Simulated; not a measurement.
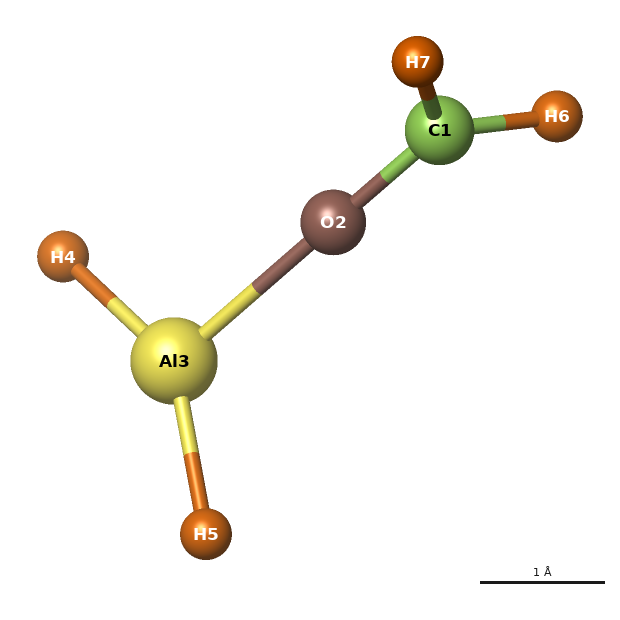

Orthographic view with a scale bar. Charge +1, singlet. Computed geometry: PBE0-D4/def2-TZVP optimisation. No frequency run is at hand to confirm it as a minimum.

Write Cartesian coordinates in Å in the frame of the picture: x to the right, y up, z towards the viewer, origin at the mean of the atomic positions.

```xyz
7
CH4AlO
C    1.03   0.89   0.52
O    0.16   0.15   0.08
Al  -1.12  -0.98  -0.57
H   -2.02  -0.13  -1.52
H   -0.87  -2.38   0.05
H    1.97   1.00  -0.01
H    0.85   1.45   1.45
```

Timing: the PBE0-D4/def2-TZVP run behind this (7 atoms in its input) needed 11 s on 2 threads of Arm Neoverse V2. The host was shared with other jobs. The program was a development build.
